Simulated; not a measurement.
**Single-point calculation, with input and output: ZnFe2**

The run: single-point calculation of ZnFe2 (Fd-3m, 6 atoms in the cell). Method and program: DFT PBE, scalar-relativistic, plane waves, PAW, spin-polarised.

The structure was made by swapping elements on the sites of another compound; it need not be a known phase. It belongs to a series of runs on one base structure; here: cubic Laves (C15) type (Fd-3m, No. 227). Figures and captions count atoms from 1; the log counts them from 0 in places.

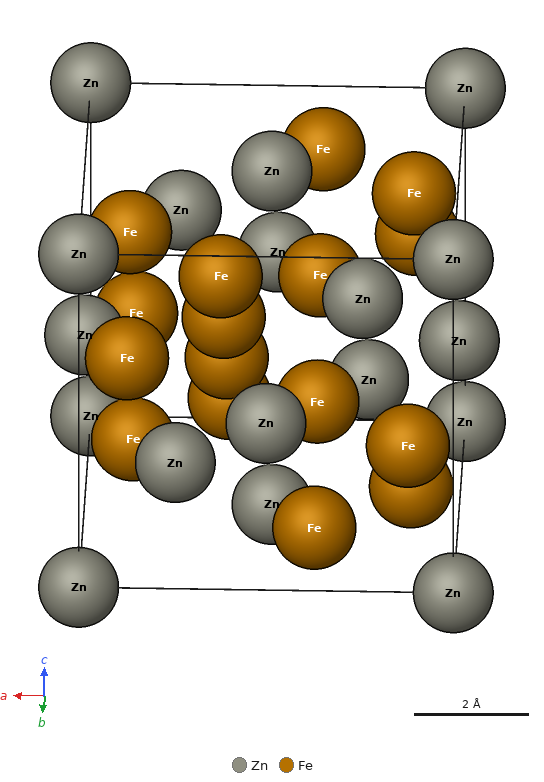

Fig. 1: The structure (spheres-only view of the cell 4 times as large as that of the calculation, set on its symmetry axes, seen at an oblique angle).

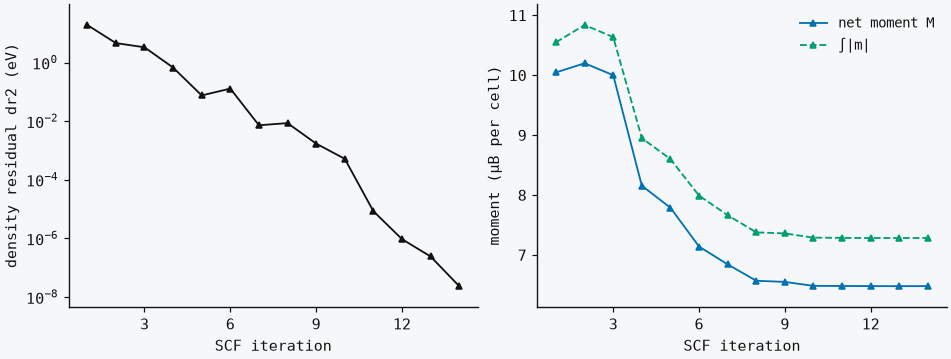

Fig. 2: Convergence of the self-consistent field: density residual dr2 and magnetic moment against the SCF iteration. The residual falls almost steadily, with no more than small rises. The net moment goes from 10.0 to 6.5 μB per cell.

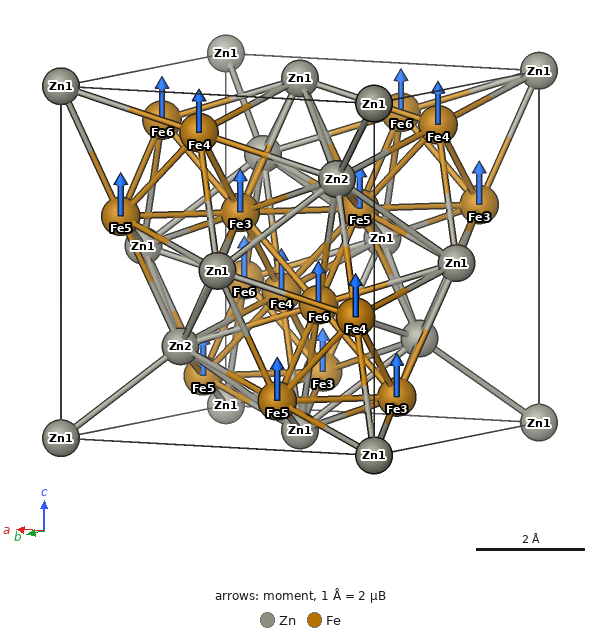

Fig. 3: Magnetic moments of the sites as blue arrows (ball-and-stick view of the cell 4 times as large as that of the calculation, set on its symmetry axes, seen at an oblique angle; atoms are numbered from 1 in the order of the input); small moments hardly show. The run is collinear, so the axis drawn is arbitrary. Site moments: all 4 Fe atoms (1.68 μB); Zn1, Zn2 (−0.08 μB). They are counted near the atoms and needn't add up to the moment of the cell.

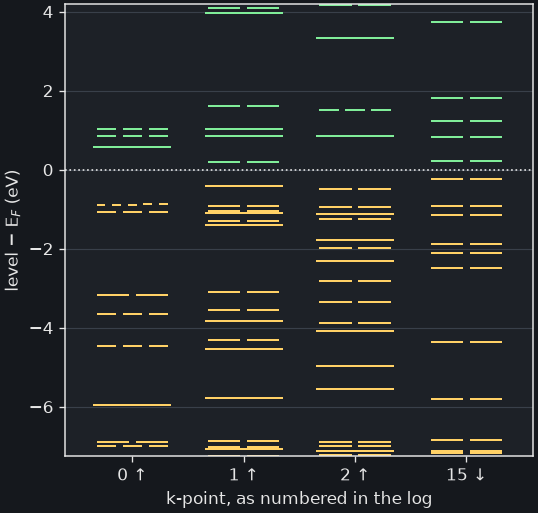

Fig. 4: Kohn–Sham levels near the Fermi level (dotted) at the few k-points that the log prints; levels within 0.02 eV of each other stand side by side. The system is metallic on the full mesh.

The input that produced these results follows, with the program's output.

Input file:
```yaml
crystal:
  lattice:
    - [0.0, 3.3067420568, 3.3067420568]
    - [3.3067420568, 0.0, 3.3067420568]
    - [3.3067420568, 3.3067420568, 0.0]
  atoms:
    - { symbol: Zn, position: [0.0, 0.0, 0.0] }
    - { symbol: Zn, position: [0.25, 0.25, 0.25] }
    - { symbol: Fe, position: [0.625, 0.625, 0.625], spin: 4.0 }
    - { symbol: Fe, position: [0.125, 0.625, 0.625], spin: 4.0 }
    - { symbol: Fe, position: [0.625, 0.625, 0.125], spin: 4.0 }
    - { symbol: Fe, position: [0.625, 0.125, 0.625], spin: 4.0 }
basis:
  ecutwfc: 420
kpoints:
  mp_grid: { grid: [6, 6, 6] }
hamiltonian:
  xc: pbe
scf:
  occupations: { method: gaussian, width: 0.1 }
  lower_state_search: "off"
output:
  forces: true
  stress: true
  eigenvalues: true
  populations: true
magnetization:
  spin_polarized: true
```

Run as:
```bash
dft run input.yaml --threads 1 --pin off --max-ram 2560MiB --backend cpu --events-out ev --progress --plain --runs-dir out
```

The program's output:
```
Engine: dft, x86_64-unknown-linux-gnu
Pseudopotentials: kind: paw
Pseudopotential: Zn, paw, valence charge 12, recommended cutoff 420 eV (normal), Zn.paw
Pseudopotential: Fe, paw, valence charge 16, recommended cutoff 420 eV (normal), Fe.paw
Functional definition: PBE
  parameter kappa = 0.804
  parameter beta = 0.06672455060314922
  exchange = pbe_x(kappa = kappa, mu = beta*pi^2/3)
  correlation = pbe_c(beta = beta)
Crystal: 6 atoms, lattice volume = 72.315 Å³
Basis set: ecut = 420 eV, 1411 PW (Γ), exchange–correlation on 64×64×64 points (8 copies of the dense FFT grid, shifted against one another)
Bands: 63, of which v1, the nominal top of the filled ones, is band 44 counted from 1 (43 counted from 0)
Symmetry: 48 space group operations
Space group: Fd-3m (ITA 227), of the structure as read, at distance tolerance 4.2e-5 Å
Magnetic group: BNS 227.128 (UNI 1630), of the structure as read, at distance tolerance 4.2e-5 Å
k-points: 16 of 216
Non-local potential: Zn, projectors of the file, l = 0: 2, l = 1: 2, l = 2: 3, l = 3: 1
Non-local potential: Fe, projectors of the file, l = 0: 3, l = 1: 2, l = 2: 3, l = 3: 1
PAW form: soft (Blöchl's): semilocal exchange-correlation on the pseudo side does not see the compensation charge
PAW one-centre angular grid: Zn, 590 points (default); XC on 64 Gauss nodes
PAW one-centre angular grid: Fe, 590 points (default); XC on 64 Gauss nodes
Initial density: superposition of atomic densities (chi_scale 0.1, normalization cell)
Starting moments: Σ|m| = 16 μB on 4 of 6 sites
Initial wavefunctions: pseudopotential atomic-orbital guess
Functional: x = pbe(κ = 0.804, μ = 0.2195149727645171), c = pbe(β = 0.06672455060314922)
SCF iter   1: F=—  HF=-24560.963160 eV  |F-HF|=—  |Δ(HF+E_count)|=         —  Δρ=1.46e-1 (↑8.50e-2 ↓1.46e-1)  dr2=1.91e1  dr2_m=6.86e0  M=10.045 μB ∫|m|=10.548 μB  β_m=0.30  ethr=3.10e-3  ⟨swp⟩=6.4  Hψ=7639  notcnv=0  defer=27
preconditioner: auto → Kerker (q_TF=auto, 2.819 Å⁻¹)  [metal: Δε(μ)=0.066 eV  Ē_g=10.315 eV  σ=0.100 eV  W_gap=0.34  n_scr=26 (ndim 8)  ℏωp=32.7 eV  f_vac=0.000  D(μ)=3.48/eV (n_scr^D=26)]
spin=Collinear: Kerker preconditioning applied to the charge; magnetization (m = ρ↑ − ρ↓) channel mixes plain (no charge-response kernel on spin).
SCF iter   2: F=—  HF=-24558.748583 eV  |F-HF|=—  |Δ(HF+E_count)|=    2.21e0  Δρ=1.04e-1 (↑1.04e-1 ↓1.01e-1)  dr2=4.60e0  dr2_m=6.50e0  M=10.198 μB ∫|m|=10.837 μB  β_m=0.30  ethr=3.10e-3  ⟨swp⟩=2.9  Hψ=3751  notcnv=0  defer=277
Mixer restart at iter 2: flushing history
spin-set hold released at iteration 2 (the charge has settled, or the pull on large starting moments outlasts its swing): the magnetisation degrees of freedom join the quasi-Newton model from the next iteration; the mixer history was flushed
SCF iter   3: F=—  HF=-24558.839346 eV  |F-HF|=—  |Δ(HF+E_count)|=   9.08e-2  Δρ=7.71e-2 (↑7.71e-2 ↓7.70e-2)  dr2=3.31e0  dr2_m=3.62e0  M=9.999 μB ∫|m|=10.634 μB  β_m=0.65  ethr=3.10e-3  ⟨swp⟩=2.0  Hψ=2638  notcnv=0  defer=278
SCF iter   4: F=—  HF=-24558.867294 eV  |F-HF|=—  |Δ(HF+E_count)|=   2.79e-2  Δρ=4.52e-2 (↑4.52e-2 ↓2.09e-2)  dr2=6.73e-1  dr2_m=5.09e-1  M=8.154 μB ∫|m|=8.948 μB  β_m=0.51  ethr=3.10e-3  ⟨swp⟩=2.7  Hψ=3005  notcnv=0  defer=278
SCF iter   5: F=—  HF=-24558.778782 eV  |F-HF|=—  |Δ(HF+E_count)|=   8.85e-2  Δρ=2.27e-2 (↑2.27e-2 ↓1.69e-2)  dr2=7.53e-2  dr2_m=2.20e-1  M=7.786 μB ∫|m|=8.598 μB  β_m=0.75  ethr=7.65e-4  ⟨swp⟩=2.6  Hψ=3631  notcnv=0  defer=284
SCF iter   6: F=—  HF=-24558.872669 eV  |F-HF|=—  |Δ(HF+E_count)|=   9.39e-2  Δρ=1.57e-2 (↑1.57e-2 ↓1.02e-2)  dr2=1.29e-1  dr2_m=7.68e-2  M=7.138 μB ∫|m|=7.988 μB  β_m=0.88  ethr=8.56e-5  ⟨swp⟩=2.0  Hψ=2967  notcnv=0  defer=284
SCF iter   7: F=—  HF=-24558.866701 eV  |F-HF|=—  |Δ(HF+E_count)|=   5.97e-3  Δρ=7.36e-3 (↑7.36e-3 ↓4.99e-3)  dr2=7.24e-3  dr2_m=2.43e-2  M=6.841 μB ∫|m|=7.662 μB  β_m=0.94  ethr=8.56e-5  ⟨swp⟩=2.0  Hψ=3501  notcnv=0  defer=291
SCF iter   8: F=—  HF=-24558.878527 eV  |F-HF|=—  |Δ(HF+E_count)|=   1.18e-2  Δρ=3.28e-3 (↑1.42e-3 ↓3.28e-3)  dr2=8.56e-3  dr2_m=8.66e-4  M=6.567 μB ∫|m|=7.375 μB  β_m=0.79  ethr=8.22e-6  ⟨swp⟩=2.1  Hψ=3392  notcnv=0  defer=291
SCF iter   9: F=—  HF=-24558.874837 eV  |F-HF|=—  |Δ(HF+E_count)|=   3.69e-3  Δρ=2.29e-3 (↑2.29e-3 ↓1.02e-3)  dr2=1.71e-3  dr2_m=1.54e-3  M=6.548 μB ∫|m|=7.357 μB  β_m=0.79  ethr=8.22e-6  ⟨swp⟩=2.0  Hψ=3273  notcnv=0  defer=291
SCF iter  10: F=—  HF=-24558.875008 eV  |F-HF|=—  |Δ(HF+E_count)|=   1.71e-4  Δρ=6.02e-4 (↑6.02e-4 ↓2.74e-4)  dr2=5.18e-4  dr2_m=2.09e-5  M=6.482 μB ∫|m|=7.287 μB  β_m=0.89  ethr=1.94e-6  ⟨swp⟩=2.1  Hψ=2351  notcnv=0  defer=291
SCF iter  11: F=—  HF=-24558.874959 eV  |F-HF|=—  |Δ(HF+E_count)|=   4.92e-5  Δρ=7.49e-5 (↑7.49e-5 ↓6.87e-5)  dr2=8.47e-6  dr2_m=1.54e-6  M=6.480 μB ∫|m|=7.283 μB  β_m=0.94  ethr=5.89e-7  ⟨swp⟩=2.2  Hψ=2300  notcnv=0  defer=291
SCF iter  12: F=—  HF=-24558.874954 eV  |F-HF|=—  |Δ(HF+E_count)|=   4.73e-6  Δρ=2.77e-5 (↑2.77e-5 ↓2.05e-5)  dr2=9.40e-7  dr2_m=3.14e-8  M=6.478 μB ∫|m|=7.281 μB  β_m=0.97  ethr=9.62e-9  ⟨swp⟩=1.8  Hψ=2232  notcnv=0  defer=291
SCF iter  13: F=—  HF=-24558.874954 eV  |F-HF|=—  |Δ(HF+E_count)|=   1.01e-7  Δρ=1.58e-5 (↑5.14e-6 ↓1.58e-5)  dr2=2.41e-7  dr2_m=2.63e-8  M=6.477 μB ∫|m|=7.281 μB  β_m=0.97  ethr=1.07e-9  ⟨swp⟩=2.0  Hψ=2612  notcnv=0  defer=291
SCF iter  14: F=-24558.874954 eV  HF=-24558.874954 eV  |F-HF|=2.24e-8  |Δ(HF+E_count)|=   1.16e-8  Δρ=4.31e-6 (↑3.85e-6 ↓4.31e-6)  dr2=2.34e-8  dr2_m=2.76e-10  M=6.478 μB ∫|m|=7.281 μB  ethr=1.14e-10  ⟨swp⟩=10.6  Hψ=9728  notcnv=0
SCF 1 converged in 14 iterations: F = -24558.874954 eV  dr2 = 2.34e-8
  greatest PAW one-centre occupation: 1.001 electrons in one spin orbital (limit 2), on the Fe atom at site 3 (counted from 0), in its partial waves of l = 1
SCF converged after 14 iterations
Magnetization: 6.4778 μB (47.2389 up, 40.7611 down)
Absolute magnetization: 7.2767 μB (∫|ρ↑−ρ↓|, with the PAW one-centre terms)
Spin contamination: 0.1868 ħ² per cell (⟨S²⟩ above its minimum at these occupations)
Per-site moments (μB) at R_I (Å): [(-0.08116523301197062, 1.130994838967161), (-0.08116523301197094, 1.130994838967161), (1.678964319041804, 0.9645156394491882), (1.6789643190418044, 0.9645156394491882), (1.678964319041805, 0.9645156394491882), (1.6789643190418044, 0.9645156394491882)]
Free energy (F): -24558.874954 eV
Harris-Foulkes:  -24558.874954 eV  (|F-HF|=2.24e-8)
Internal energy: -24558.847828 eV  (E = F + TS)
E sigma→0 (E₀):  -24558.861391 eV
Entropy (-TS):   -0.027126 eV (-4.521 meV/atom)
Fermi energy:    16.494431 eV
--- Per-component energies (eV) ---
  E_band       = -755.093733
  E_kinetic    = 1679.375304
  E_local      = -12028.408180  (includes V_loc(G=0)·N_el)
  E_nonlocal   = 2093.929583
  E_hartree    = 5100.244805
  E_xc         = -749.955870
  E_vxc        = -716.633322  (∫ρ·V_xc dr)
  E_paw        = -9117.024476  (= ΣΔE_a)
  E_vpaw       = -1983.860401  (= ΣTr[D̂ρ^β])
  E_aug_tail   = 0.002981  (compensation charges beyond the density's cutoff)
  E_ewald      = -11537.011975
  E_smearing   = -0.027126  (= −TS)
  E_closure    = -0.000000  (closes the sum)
  Σ components = -24558.874954   (vs F -24558.874954, Δ=0.00e0)
--- Forces (eV/Å), atoms counted from 1 ---
  atom   1  Zn     0.00000000     0.00000000    -0.00000000
  atom   2  Zn     0.00000000     0.00000000     0.00000000
  atom   3  Fe     0.00000000    -0.00000000    -0.00000000
  atom   4  Fe     0.00000000    -0.00000000     0.00000000
  atom   5  Fe     0.00000000     0.00000000     0.00000000
  atom   6  Fe     0.00000000    -0.00000000     0.00000000
  max |Σ_I F_I| component: 4.48e-18 eV/Å
--- Stress (GPa, compression-positive) ---
        5.560391       0.000000      -0.000000
       -0.000000       5.560391       0.000000
       -0.000000       0.000000       5.560391
  P = ⅓ Tr σ = 5.5604 GPa (55.604 kbar)
--- Band table (eV; the first three rows and the last of 32) ---
  k-point 0 ↑: bands = ["-71.5023", "-71.3767", "-71.3767", "-71.3767", "-37.9779", "-37.6660", "-37.6660", "-37.6660", "-37.5737", "-37.5737", "-37.3237", "-37.3237", "-37.3237", "-37.2203", "-37.2203", "-37.2203", "6.8856", "9.1628", "9.1628", "9.1628", "9.1798", "9.1798", "9.5039", "9.5039", "9.5039", "9.6126", "9.6126", "10.5477", "12.0188", "12.0188", "12.0188", "12.8381", "12.8381", "12.8381", "13.3295", "13.3295", "15.4142", "15.4142", "15.4142", "15.6040", "15.6040", "15.6040", "15.6230", "15.6230", "17.0686", "17.3561", "17.3561", "17.3561", "17.5186", "17.5186", "17.5186", "21.0254", "21.3155", "21.3155", "21.3155", "21.6838", "22.0578", "22.0578", "26.0738", "26.0738", "26.0738", "33.4526", "33.4526"]
  k-point 1 ↑: bands = ["-71.4962", "-71.3829", "-71.3767", "-71.3767", "-37.9475", "-37.6566", "-37.6529", "-37.6529", "-37.5659", "-37.5659", "-37.3398", "-37.3398", "-37.3237", "-37.2623", "-37.2257", "-37.2257", "7.1915", "9.1014", "9.1014", "9.1850", "9.2554", "9.2554", "9.4201", "9.4809", "9.4809", "9.6197", "9.6197", "10.7165", "11.9591", "12.1819", "12.1819", "12.6683", "12.9502", "12.9502", "13.3980", "13.3980", "15.0925", "15.1900", "15.1900", "15.4011", "15.4500", "15.4500", "15.5845", "15.5845", "16.0901", "16.6765", "16.6765", "17.3560", "17.5350", "18.1180", "18.1180", "20.4544", "20.5783", "20.5783", "22.0051", "22.9983", "22.9983", "23.4382", "26.9307", "26.9307", "27.2378", "31.5586", "31.8957"]
  k-point 2 ↑: bands = ["-71.4811", "-71.3981", "-71.3767", "-71.3767", "-37.8824", "-37.6308", "-37.6308", "-37.6152", "-37.5314", "-37.5314", "-37.3894", "-37.3894", "-37.3732", "-37.3237", "-37.2337", "-37.2337", "8.0466", "9.0941", "9.0941", "9.1363", "9.2610", "9.2610", "9.3810", "9.4900", "9.4900", "9.6043", "9.6043", "10.9483", "11.5197", "12.4033", "12.6196", "12.6196", "13.1391", "13.1391", "13.6880", "13.6880", "14.1903", "14.5182", "14.5182", "14.7053", "15.2539", "15.2539", "15.3752", "15.5611", "15.5611", "16.0011", "16.0011", "17.3559", "17.9929", "17.9929", "18.0128", "19.8254", "20.6684", "20.6684", "23.2917", "24.1885", "24.1885", "26.7026", "28.3070", "28.7083", "28.7083", "29.3872", "29.3872"]
  k-point 15 ↓: bands = ["-69.4543", "-69.4543", "-69.3876", "-69.3876", "-35.8750", "-35.8750", "-35.6067", "-35.6067", "-35.5298", "-35.5298", "-35.4958", "-35.4958", "-35.4095", "-35.4095", "-35.3443", "-35.3443", "9.0086", "9.0086", "9.1553", "9.1553", "9.3142", "9.3142", "9.3670", "9.3670", "9.6620", "9.6620", "10.6965", "10.6965", "12.1258", "12.1258", "13.9999", "13.9999", "14.3762", "14.3762", "14.6253", "14.6253", "15.3556", "15.3556", "15.5702", "15.5702", "16.2471", "16.2471", "16.7231", "16.7231", "17.3218", "17.3218", "17.7344", "17.7344", "18.3033", "18.3033", "20.2356", "20.2356", "23.2204", "23.2204", "26.8387", "26.8387", "27.2545", "27.2545", "28.6577", "28.6577", "28.8675", "28.8675", "30.7682"]
--- Löwdin populations: 6 sites ---
  site symbol       q [e]    m [muB]
     0     Zn     11.0451    -0.0455
     1     Zn     11.0451    -0.0455
     2     Fe     16.0977     1.7295
     3     Fe     16.0977     1.7295
     4     Fe     16.0977     1.7295
     5     Fe     16.0977     1.7295
  spilling = 0.017263 (of n_electrons = 88.000000)
```

File populations.tsv:
```
# site	symbol	l	j	q_up	q_dn
# orbitals = lowdin
# n_electrons = 88.000000
# spilling = 0.017263
0	Zn	0_4S	-	0.515091	0.570660
0	Zn	2_3D	-	4.984675	4.974627
1	Zn	0_4S	-	0.515091	0.570660
1	Zn	2_3D	-	4.984675	4.974627
2	Fe	0_3S	-	0.992895	0.993204
2	Fe	0_4S	-	0.521602	0.539111
2	Fe	1_3P	-	2.998319	2.998000
2	Fe	2_3D	-	4.400780	2.653786
3	Fe	0_3S	-	0.992895	0.993204
3	Fe	0_4S	-	0.521602	0.539111
3	Fe	1_3P	-	2.998319	2.998000
3	Fe	2_3D	-	4.400780	2.653786
4	Fe	0_3S	-	0.992895	0.993204
4	Fe	0_4S	-	0.521602	0.539111
4	Fe	1_3P	-	2.998319	2.998000
4	Fe	2_3D	-	4.400780	2.653786
5	Fe	0_3S	-	0.992895	0.993204
5	Fe	0_4S	-	0.521602	0.539111
5	Fe	1_3P	-	2.998319	2.998000
5	Fe	2_3D	-	4.400780	2.653786
```

Results in brief:

```tsv
quantity	value
outcome	converged
space group (tolerance 0.01 Å)	Fd-3m (227)
electrons treated	88
free energy	−24558.8750 eV
Fermi energy	16.494 eV
gap on the k-point mesh	none (metallic)
net moment of the cell	6.48 μB
integrated absolute moment	7.28 μB
pressure	5.56 GPa
largest force (length of the vector)	under 0.001 eV/Å
hardware	1 thread of Intel Xeon (Sapphire Rapids), 176 GiB of memory available, shared host
wall time	16 s
peak memory	0.46 GiB
```

The cell is under a pressure of 5.6 GPa at this level, so it is not at its equilibrium volume.
